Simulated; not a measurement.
# SnS: electron bands

A single layer of SnS with a square cell, 2.7 Å from its lowest to its highest nuclei; a = 4.101 Å in the plane. The plot shows bands calculated with the PBEsol functional (a plane-wave cutoff of 420 eV and 6 × 6 × 1 k-points). Dots are the computed points. Zero is the top of the valence band.

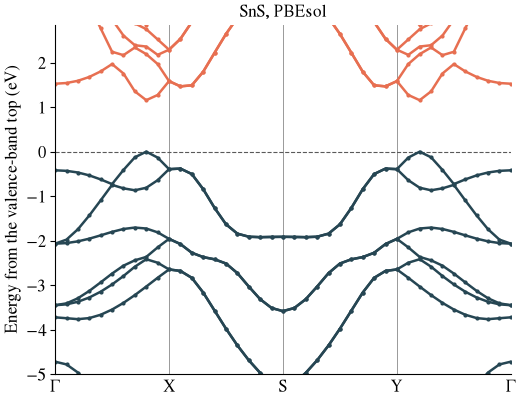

**Where on the path is the highest filled state?** Between X and Γ (about 20 % of the way from X).

**Where does the lowest empty state lie?** Between X and Γ (about 20 % of the way from X).

**Is the gap on this path direct, and how large is it?** Direct, 1.16 eV.

PBEsol as a rule gives too small a gap, so the measured one is probably larger. Spin–orbit coupling is left out.

The run (SCF and bands, PBEsol, SnS, 4 atoms, k-mesh 6×6×1, cutoff 420 eV) took 4 s on 8 threads of Arm Neoverse V1, shared host.
